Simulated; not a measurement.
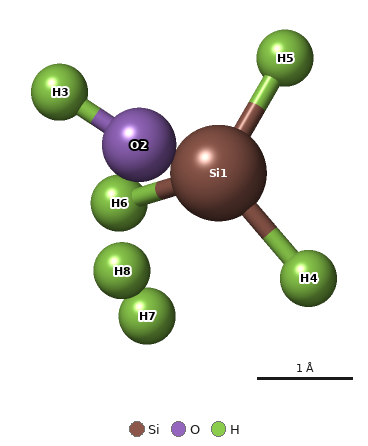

The starting structure (ball-and-stick view, seen at a tilt; atoms are numbered from 1 in the order of the input). Bond lengths as drawn: H–O 1.01 Å and H–Si 1.46 Å.

**SiH$_{6}$O: geometry relaxation**

SiH$_{6}$O, computed with RKS PBE/def2-SVP.

The input holds or restrains some coordinates. It belongs to a series of runs on one base structure; here: pulled along the bonds that form and break, towards end A. Figures and captions count atoms from 1; the log counts them from 0 in places.

**The input**
```yaml
crystal:
  periodic: [false, false, false]
  atoms:
    - { symbol: Si, position_ang: [0.0, 0.0, 0.0] }
    - { symbol: O, position_ang: [0.0, 0.0, 2.03] }
    - { symbol: H, position_ang: [-0.9095, -0.2814, 2.3671] }
    - { symbol: H, position_ang: [1.3768, 0.0, -0.4862] }
    - { symbol: H, position_ang: [-0.6877, 1.1914, -0.4862] }
    - { symbol: H, position_ang: [-0.6877, -1.1914, -0.4862] }
    - { symbol: H, position_ang: [0.9186, -1.3949, 0.555] }
    - { symbol: H, position_ang: [0.7199, -1.0931, 1.4744] }
basis:
  gaussian: { orbitals: def2-SVP }
hamiltonian:
  xc: pbe
relax:
  f_tol: 0.15
  max_steps: 25
  restrain:
    - { distance: [0, 6], at: 2.66, k: 30.0 }
    - { distance: [7, 1], at: 2.21, k: 30.0 }
    - { distance: [0, 1], at: 1.68, k: 30.0 }
    - { distance: [7, 6], at: 0.66, k: 30.0 }
output:
  orbitals: {}
```

Hardware: 1 thread of Intel Xeon @ 2.50GHz (Skylake/Cascade Lake), 32 GiB of memory available, shared host.

Launched with:
```bash
dft run input.yaml --threads 1 --pin off --max-ram 2048MiB --backend cpu --events-out ev --progress --plain --runs-dir out
```

**Log**
```
The last accepted step is kept in [file] (removed where the run ends without a failure and the disk answers)
Engine: dft, x86_64-unknown-linux-gnu
Functional definition: PBE
  parameter kappa = 0.804
  parameter beta = 0.06672455060314922
  exchange = pbe_x(kappa = kappa, mu = beta*pi^2/3)
  correlation = pbe_c(beta = beta)
687 factors; their error is unknown
mean field evaluation 1: about -10004.4887 eV, gradient 4.9e1 eV
mean field evaluation 2: about -9971.9960 eV, gradient 1.3e2 eV
mean field evaluation 4: about -10008.9378 eV, gradient 4.8e0 eV
mean field evaluation 8: about -10009.0236 eV, gradient 4.7e-2 eV
mean field evaluation 16: about -10008.9832 eV, gradient 3.5e-5 eV
mean field -10008.98323022 eV, -367.8233493781 hartree, gradient 3.5e-5 eV, S^2 0.000000; 0 other end points of the search recorded, 0 dependent functions left out
the calculation of the forces begins
reference -10008.98326068 eV, -367.8233504976 hartree; 14, 14 occupied and 48, 48 virtual orbitals, 687 factors
relax step   1: F+E_penalty+E_count = -10008.98323022 eV  Δ(F+E_penalty+E_count) = +0.000e0 eV  max|allowed force component| = 2.369e0 eV/Å  E_restraint = 24.91627199 eV  max|allowed force component, restraints' pulls added| = 2.211e1 eV/Å  Δτ_max = 0.0000 Å  (23 SCF iters, accepted)
  distance Si 0 - H 6 = 1.7600 Å
  distance H 7 - O 1 = 1.4219 Å
  distance Si 0 - O 1 = 2.0300 Å
  distance H 7 - H 6 = 0.9879 Å
these checks for a lower state are left out or cut short: starts, cluster_reference, orbital_swaps, neighbouring_geometries, increment
687 factors; their error is unknown
mean field -10009.80503467 eV, -367.8535501347 hartree, gradient 5.8e-6 eV, S^2 0.000000; 0 other end points of the search recorded, 0 dependent functions left out
the calculation of the forces begins
reference -10009.80506476 eV, -367.8535512403 hartree; 14, 14 occupied and 48, 48 virtual orbitals, 687 factors
relax step   2: F+E_penalty+E_count = -10009.80503467 eV  Δ(F+E_penalty+E_count) = -8.218e-1 eV  max|allowed force component| = 2.922e0 eV/Å  E_restraint = 11.23819187 eV  max|allowed force component, restraints' pulls added| = 1.503e1 eV/Å  Δτ_max = 0.1948 Å  (31 SCF iters, accepted)
  distance Si 0 - H 6 = 2.0470 Å
  distance H 7 - O 1 = 1.6851 Å
  distance Si 0 - O 1 = 1.9530 Å
  distance H 7 - H 6 = 0.8128 Å
these checks for a lower state are left out or cut short: starts, cluster_reference, orbital_swaps, neighbouring_geometries, increment
687 factors; their error is unknown
mean field evaluation 32: about -10010.2367 eV, gradient 2.3e-5 eV
mean field -10010.23669850 eV, -367.8694134877 hartree, gradient 2.3e-5 eV, S^2 0.000000; 0 other end points of the search recorded, 0 dependent functions left out
the calculation of the forces begins
reference -10010.23672809 eV, -367.8694145752 hartree; 14, 14 occupied and 48, 48 virtual orbitals, 687 factors
relax step   3: F+E_penalty+E_count = -10010.23669850 eV  Δ(F+E_penalty+E_count) = -4.317e-1 eV  max|allowed force component| = 3.931e0 eV/Å  E_restraint = 2.63149216 eV  max|allowed force component, restraints' pulls added| = 8.885e0 eV/Å  Δτ_max = 0.1946 Å  (30 SCF iters, accepted)
  distance Si 0 - H 6 = 2.3312 Å
  distance H 7 - O 1 = 1.9973 Å
  distance Si 0 - O 1 = 1.8206 Å
  distance H 7 - H 6 = 0.7078 Å
these checks for a lower state are left out or cut short: starts, cluster_reference, orbital_swaps, neighbouring_geometries, increment
687 factors; their error is unknown
mean field -10010.83860478 eV, -367.8915331356 hartree, gradient 1.5e-5 eV, S^2 0.000000; 0 other end points of the search recorded, 0 dependent functions left out
the calculation of the forces begins
reference -10010.83863447 eV, -367.8915342265 hartree; 14, 14 occupied and 48, 48 virtual orbitals, 687 factors
relax step   4: F+E_penalty+E_count = -10010.83860478 eV  Δ(F+E_penalty+E_count) = -6.019e-1 eV  max|allowed force component| = 2.037e0 eV/Å  E_restraint = 0.25732864 eV  max|allowed force component, restraints' pulls added| = 3.419e0 eV/Å  Δτ_max = 0.1975 Å  (25 SCF iters, accepted)
  distance Si 0 - H 6 = 2.5475 Å
  distance H 7 - O 1 = 2.1758 Å
  distance Si 0 - O 1 = 1.7088 Å
  distance H 7 - H 6 = 0.7101 Å
these checks for a lower state are left out or cut short: starts, cluster_reference, orbital_swaps, neighbouring_geometries, increment
687 factors; their error is unknown
mean field -10011.16520570 eV, -367.9035354981 hartree, gradient 1.8e-5 eV, S^2 0.000000; 0 other end points of the search recorded, 0 dependent functions left out
the calculation of the forces begins
reference -10011.16523585 eV, -367.9035366061 hartree; 14, 14 occupied and 48, 48 virtual orbitals, 687 factors
relax step   5: F+E_penalty+E_count = -10011.16520570 eV  Δ(F+E_penalty+E_count) = -3.266e-1 eV  max|allowed force component| = 1.596e0 eV/Å  E_restraint = 0.06114255 eV  max|allowed force component, restraints' pulls added| = 7.751e-1 eV/Å  Δτ_max = 0.1947 Å  (24 SCF iters, accepted)
  distance Si 0 - H 6 = 2.6657 Å
  distance H 7 - O 1 = 2.2316 Å
  distance Si 0 - O 1 = 1.6806 Å
  distance H 7 - H 6 = 0.7198 Å
these checks for a lower state are left out or cut short: starts, cluster_reference, orbital_swaps, neighbouring_geometries, increment
687 factors; their error is unknown
mean field -10011.15247463 eV, -367.9030676399 hartree, gradient 6.2e-6 eV, S^2 0.000000; 0 other end points of the search recorded, 0 dependent functions left out
the calculation of the forces begins
reference -10011.15250476 eV, -367.9030687472 hartree; 14, 14 occupied and 48, 48 virtual orbitals, 687 factors
relax step   6: F+E_penalty+E_count = -10011.15247463 eV  Δ(F+E_penalty+E_count) = +1.273e-2 eV  max|allowed force component| = 1.548e0 eV/Å  E_restraint = 0.05776783 eV  max|allowed force component, restraints' pulls added| = 6.338e-1 eV/Å  Δτ_max = 0.1570 Å  (25 SCF iters, rejected (line search))
  distance Si 0 - H 6 = 2.6713 Å
  distance H 7 - O 1 = 2.2134 Å
  distance Si 0 - O 1 = 1.6832 Å
  distance H 7 - H 6 = 0.7208 Å
these checks for a lower state are left out or cut short: starts, cluster_reference, orbital_swaps, neighbouring_geometries, increment
687 factors; their error is unknown
mean field -10011.18787112 eV, -367.9043684368 hartree, gradient 2.0e-5 eV, S^2 0.000000; 0 other end points of the search recorded, 0 dependent functions left out
the calculation of the forces begins
reference -10011.18790138 eV, -367.9043695487 hartree; 14, 14 occupied and 48, 48 virtual orbitals, 687 factors
relax step   7: F+E_penalty+E_count = -10011.18787112 eV  Δ(F+E_penalty+E_count) = -2.267e-2 eV  max|allowed force component| = 1.410e0 eV/Å  E_restraint = 0.06393793 eV  max|allowed force component, restraints' pulls added| = 5.083e-1 eV/Å  Δτ_max = 0.0763 Å  (25 SCF iters, accepted)
  distance Si 0 - H 6 = 2.6672 Å
  distance H 7 - O 1 = 2.2126 Å
  distance Si 0 - O 1 = 1.6855 Å
  distance H 7 - H 6 = 0.7246 Å
these checks for a lower state are left out or cut short: starts, cluster_reference, orbital_swaps, neighbouring_geometries, increment
687 factors; their error is unknown
mean field evaluation 64: about -10011.2030 eV, gradient 9.2e-5 eV
mean field -10011.20300396 eV, -367.9049245585 hartree, gradient 2.1e-5 eV, S^2 0.000000; 0 other end points of the search recorded, 0 dependent functions left out
the calculation of the forces begins
reference -10011.20303419 eV, -367.9049256693 hartree; 14, 14 occupied and 48, 48 virtual orbitals, 687 factors
relax step   8: F+E_penalty+E_count = -10011.20300396 eV  Δ(F+E_penalty+E_count) = -1.513e-2 eV  max|allowed force component| = 1.525e0 eV/Å  E_restraint = 0.06014803 eV  max|allowed force component, restraints' pulls added| = 9.813e-2 eV/Å  Δτ_max = 0.1000 Å  (24 SCF iters, accepted)
```

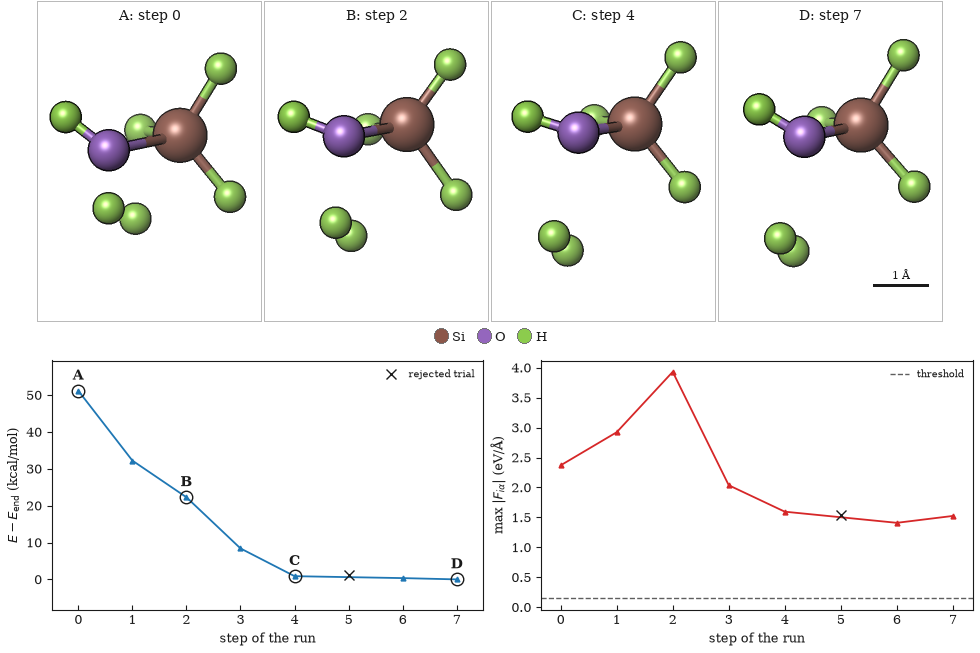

Frames of the restrained relaxation (ball-and-stick view, seen at a tilt) above the curves, on which the letters mark them (the first geometry is step 0 here and step 1 in the log).

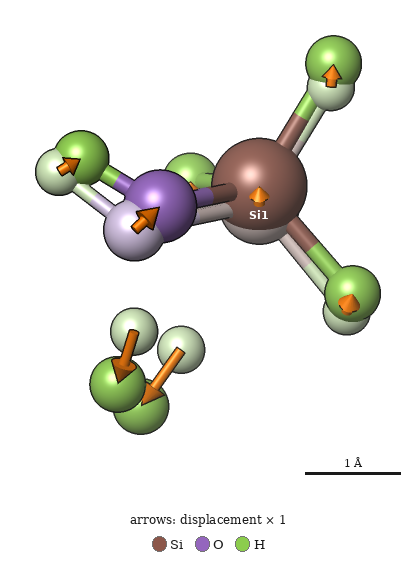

Start (faint) and end (solid) with the displacements as orange arrows, at true length (ball-and-stick view, seen at a tilt). The two geometries are laid on each other by the best rigid fit. Over 7 geometry steps the energy falls by 51.2 kcal/mol. Largest force component: 2.4 eV/Å at the start, 1.5 eV/Å at the end. The line search rejected the trial step at point 5 (counted from 0) and went back. The largest move after the best rigid fit is that of H7, 0.73 Å. By element the largest moves are H 0.73 Å, O 0.38 Å, Si 0.23 Å. Distances before and after: Si1–O2 2.030 → 1.685 Å, H7–H8 0.988 → 0.722 Å, Si1–H5 1.459 → 1.513 Å, Si1–H4 1.460 → 1.499 Å. New bonds form: H7–H8 (0.99 → 0.72 Å). Among the angles that change: Si1–O2–H3 109.5° → 114.3°, O2–Si1–H6 109.5° → 112.6°, H5–Si1–H6 109.5° → 107.3°. (Atoms are counted from 1 in the order of the input.)

```
  distance Si 0 - H 6 = 2.6695 Å
  distance H 7 - O 1 = 2.2147 Å
  distance Si 0 - O 1 = 1.6846 Å
  distance H 7 - H 6 = 0.7223 Å
687 factors; their error is unknown
mean field -10011.20300396 eV, -367.9049245585 hartree, gradient 2.1e-5 eV, S^2 0.000000; 1 other end points of the search recorded, 0 dependent functions left out
the calculation of the forces begins
reference -10011.20303419 eV, -367.9049256693 hartree; 14, 14 occupied and 48, 48 virtual orbitals, 687 factors
Total energy: -10011.20303419 eV, -367.9049256693 hartree
Atom 0 at    -0.138839     0.170707     0.072582 Å, force    -0.092232     0.284846    -0.296156 eV/Å
Atom 1 at    -0.113054     0.221300     1.756237 Å, force    -0.171729     0.085296     0.175786 eV/Å
Atom 2 at    -0.929490    -0.099967     2.180292 Å, force     0.058526     0.080624    -0.017056 eV/Å
Atom 3 at     1.281105     0.258446    -0.401233 Å, force    -0.039389     0.004460     0.022023 eV/Å
Atom 4 at    -0.887589     1.355685    -0.495855 Å, force    -0.001465    -0.053881     0.057306 eV/Å
Atom 5 at    -0.798661    -1.074874    -0.460379 Å, force     0.000877    -0.008594    -0.005000 eV/Å
Atom 6 at     1.240727    -1.976977     0.854077 Å, force     0.572897    -1.137574    -1.461482 eV/Å
Atom 7 at     1.076201    -1.623720     1.462180 Å, force    -0.327486     0.744824     1.524579 eV/Å
Dipole moment:    -0.259859    -0.119530     0.055001 e Å
```

**Trajectory as extended XYZ (Å, eV, eV/Å), 8 frames, from step=1 to step=8**
```
8
Properties=species:S:1:pos:R:3:forces:R:3 step=1 energy=-10008.98323
Si    0.0000    0.0000    0.0000    0.3763  -0.6284   2.3692
O     0.0000    0.0000    2.0300   -1.5417   0.6402  -1.5746
H    -0.9095   -0.2814    2.3671    1.0900   0.4081  -0.4944
H     1.3768    0.0000   -0.4862    0.5727   0.7526  -0.6498
H    -0.6877    1.1914   -0.4862   -0.6115   0.9911   0.2724
H    -0.6877   -1.1914   -0.4862   -0.7580  -0.3584  -0.5404
H     0.9186   -1.3949    0.5550    0.5216  -0.8725   2.3184
H     0.7199   -1.0931    1.4744    0.3507  -0.9327  -1.7008
8
Properties=species:S:1:pos:R:3:forces:R:3 step=2 energy=-10009.80503
Si   -0.0644    0.0964    0.0353    1.3193  -2.4919   2.9220
O    -0.0687    0.1044    1.9883   -0.9877   0.6148  -2.3062
H    -0.9100   -0.2785    2.3654    0.6393   0.4206  -0.6332
H     1.3662    0.0105   -0.4864   -0.4342   0.6059   0.1523
H    -0.7036    1.2177   -0.4889   -1.2127   2.0713  -0.5064
H    -0.6909   -1.1815   -0.4861   -0.2891   0.3931   0.0019
H     1.0075   -1.5307    0.6628    0.4013  -0.6636   0.8411
H     0.7943   -1.2077    1.3776    0.5638  -0.9501  -0.4717
8
Properties=species:S:1:pos:R:3:forces:R:3 step=3 energy=-10010.23670
Si   -0.1375    0.1932    0.0958    2.2550  -3.9310   2.1511
O    -0.1518    0.2296    1.9160   -0.8946  -0.0106  -1.7561
H    -0.9049   -0.2710    2.3492    0.8221   0.6077  -0.8329
H     1.3426    0.0189   -0.4695   -1.1059   0.7303   0.6306
H    -0.7312    1.2647   -0.5071   -1.4998   2.6010  -1.0117
H    -0.6893   -1.1639   -0.4767   -0.1856   0.9976   0.4085
H     1.1031   -1.6761    0.7290    1.0078  -1.6062  -1.9304
H     0.8993   -1.3648    1.3311   -0.3989   0.6112   2.3408
8
Properties=species:S:1:pos:R:3:forces:R:3 step=4 energy=-10010.83861
Si   -0.1625    0.2103    0.1271    1.2267  -1.7892  -0.3004
O    -0.2063    0.2989    1.8331   -0.7880  -0.4005   0.0192
H    -0.8859   -0.2571    2.3117    0.7934   0.6866  -0.7826
H     1.2903    0.0547   -0.4336   -0.7248   0.6057   0.5584
H    -0.7767    1.3419   -0.5365   -0.5691   0.8888  -0.2008
H    -0.7026   -1.1172   -0.4529   -0.3161   0.6200   0.3566
H     1.2077   -1.8352    0.7814    0.9329  -1.4926  -1.6876
H     0.9664   -1.4656    1.3376   -0.5551   0.8812   2.0372
8
Properties=species:S:1:pos:R:3:forces:R:3 step=5 energy=-10011.16521
Si   -0.1508    0.1870    0.0583   -0.3024   0.0153  -0.0895
O    -0.1683    0.2679    1.7368   -0.5809  -0.2383   0.7082
H    -0.8598   -0.2473    2.2218    0.5334   0.4746  -0.5449
H     1.2577    0.1988   -0.4017    0.3036   0.0415  -0.0823
H    -0.8204    1.3854   -0.5378   -0.1466   0.1240  -0.0304
H    -0.8346   -1.0529   -0.4493   -0.0643  -0.0179  -0.0499
H     1.2498   -1.9303    0.8713    0.6588  -1.1932  -1.5068
H     1.0566   -1.5781    1.4685   -0.4017   0.7941   1.5956
8
Properties=species:S:1:pos:R:3:forces:R:3 step=6 energy=-10011.15248 accepted=F
Si   -0.1507    0.1671    0.0794    0.4327   0.6063  -0.7212
O    -0.0789    0.2641    1.7583    0.0224   0.0581  -0.0927
H    -0.8764   -0.1605    2.0920   -0.4652  -0.1457   0.6338
H     1.2702    0.2761   -0.4109   -0.1476  -0.0492  -0.0209
H    -0.9014    1.3578   -0.4651   -0.0709  -0.0607  -0.0081
H    -0.8003   -1.0753   -0.4779   -0.0164  -0.0135   0.1600
H     1.1974   -1.9895    0.8965    0.4886  -1.2460  -1.4992
H     1.0705   -1.6091    1.4955   -0.2436   0.8507   1.5483
8
Properties=species:S:1:pos:R:3:forces:R:3 step=7 energy=-10011.18787
Si   -0.1364    0.1759    0.0672   -0.1932   0.3985  -0.3726
O    -0.1377    0.2469    1.7512   -0.5509  -0.1874   0.4479
H    -0.9045   -0.1966    2.1863    0.5068   0.3581  -0.3319
H     1.2934    0.2182   -0.4117   -0.1838   0.0185   0.0696
H    -0.8647    1.3803   -0.5157    0.1217  -0.1848   0.1090
H    -0.8413   -1.0547   -0.4485    0.0530   0.0015  -0.0027
H     1.2421   -1.9607    0.8726    0.5425  -1.1510  -1.3289
H     1.0795   -1.5787    1.4664   -0.2961   0.7466   1.4096
8
Properties=species:S:1:pos:R:3:forces:R:3 step=8 energy=-10011.20300
Si   -0.1388    0.1707    0.0726   -0.0922   0.2848  -0.2962
O    -0.1131    0.2213    1.7562   -0.1717   0.0853   0.1758
H    -0.9295   -0.1000    2.1803    0.0585   0.0806  -0.0171
H     1.2811    0.2584   -0.4012   -0.0394   0.0045   0.0220
H    -0.8876    1.3557   -0.4959   -0.0015  -0.0539   0.0573
H    -0.7987   -1.0749   -0.4604    0.0009  -0.0086  -0.0050
H     1.2407   -1.9770    0.8541    0.5729  -1.1376  -1.4615
H     1.0762   -1.6237    1.4622   -0.3275   0.7448   1.5246
```

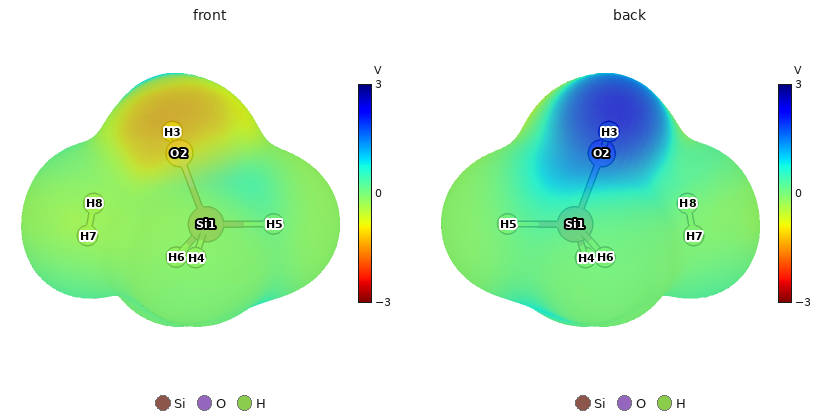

The electrostatic potential painted on the density surface at 0.001 e/bohr³, seen at a tilt and from behind; red is negative and blue positive.

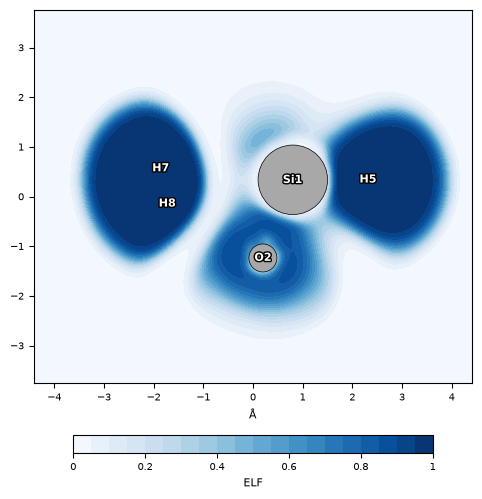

ELF on the plane of atoms O2, Si1 and H5. Grey discs, where drawn, cover atomic cores. Atoms in the plane: Si, O and H. H–H (0.72 Å): the ELF is about 1 at the midpoint; a covalent bond by its length. Si–H (1.51 Å): the ELF climbs to about 1 towards the hydrogen, as it does in any bond to H.

**Results in brief**

```csv
quantity,value
outcome,converged under the restraints of the input
total energy,−10011.2030 eV
mean-field energy,−10011.2030 eV
"largest force (length of the vector) at the end, held atoms and coordinates included",1.939 eV/Å
wall time,17 s
peak memory,0.12 GiB
```
